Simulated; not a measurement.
# SbI₃ monolayer: electron bands

SbI₃ monolayer, a = 7.227 Å in the plane. These bands were computed with PBE and spin–orbit coupling (a plane-wave cutoff of 420 eV and 6 × 6 × 1 k-points). Zero is the top of the valence band.

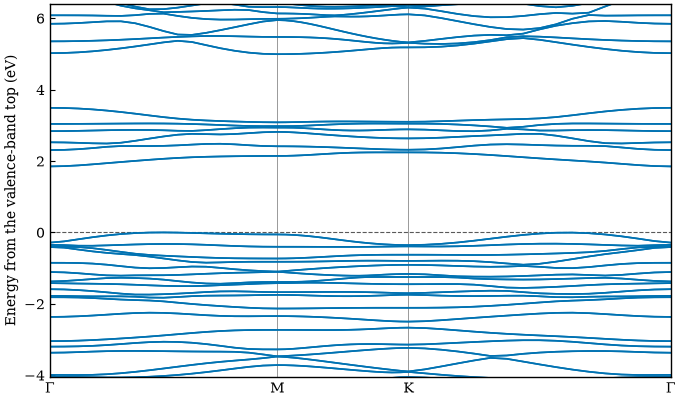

**Where on the path is the highest filled state?** Between Γ and M (about 50 % of the way from Γ). Another maximum, between Γ and K (about 38 % of the way from Γ), lies only 5 meV lower.

**Where does the lowest empty state lie?** At Γ.

**Is the gap on this path direct, and how large is it?** Indirect, 1.85 eV; the smallest vertical gap is 2.01 eV.

Gaps from PBE tend to fall short of measured ones, often by a third or more.

The run (SCF and bands, PBE, spin-orbit, SbI3, 8 atoms, k-mesh 6×6×1, cutoff 420 eV) took 14 min on 4 threads of Arm Neoverse V2, shared host.
